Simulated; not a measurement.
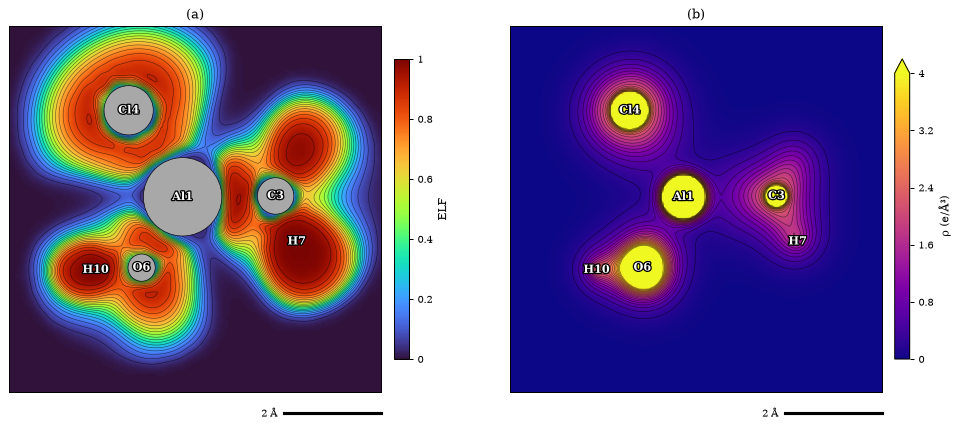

Figure. CH4AlClO···H2. (a) ELF; (b) total electron density on the plane of atoms Al1, O6 and H10. Grey discs cover the atomic cores in the ELF map.

The product side of a reaction path; geometry: PBE0-D4/def2-TZVP.

Level of theory: RKS PBE0-D4/def2-TZVPP.

```tsv
atom	x (Å)	y (Å)	z (Å)
Al	-0.0314	0.4641	0.4778
H	0.0225	-1.9945	0.8273
C	-0.6029	0.3174	-1.3598
Cl	-1.4277	0.4432	2.0601
H	0.7301	-1.8695	0.6055
O	1.5854	0.7997	0.8498
H	0.2306	0.0475	-2.0128
H	-1.0072	1.2698	-1.7157
H	-1.3918	-0.4300	-1.4742
H	1.8924	0.9522	1.7421
```

Interpret the plot.

The plane passes through Al, C, Cl, O and H nuclei. Al–O (1.69 Å): the density is about 0.93 e/Å³ at the midpoint; the ELF peaks at about 0.90 in the valence shell of O, 0.6 Å from its nucleus, and is about 0.45 at the midpoint. C–Al (1.93 Å): the density is about 0.76 e/Å³ at the midpoint; the ELF peaks at about 0.95 between the atoms, as expected for a shared but strongly polarised pair. Al–Cl (2.11 Å): ρ is about 0.72 e/Å³ halfway; the ELF peaks at about 0.85 in the valence shell of Cl, 0.9 Å from its nucleus, and is about 0.80 at the midpoint. O–H (0.96 Å): the density is about 3.8 e/Å³ at the midpoint; the ELF climbs to about 1 towards the hydrogen, as it does in any bond to H: a covalent bond by its length. C–H (1.09 Å): the density is about 1.9 e/Å³ at the midpoint; the ELF climbs to about 1 towards the hydrogen: a covalent bond by its length. The ELF also peaks beside O6 and Cl4, away from the bonds: lone-pair regions.

Time and hardware: the PBE0-D4/def2-TZVPP run behind this (10 atoms in its input) took 5.5 s on 4 threads of Intel Xeon at 2.5 GHz. The command was `dft run in.yaml --threads 4 --pin off --events-out ev --progress --plain --max-ram 9574MiB`. The host was shared, so the time is rough. The program was a development build.
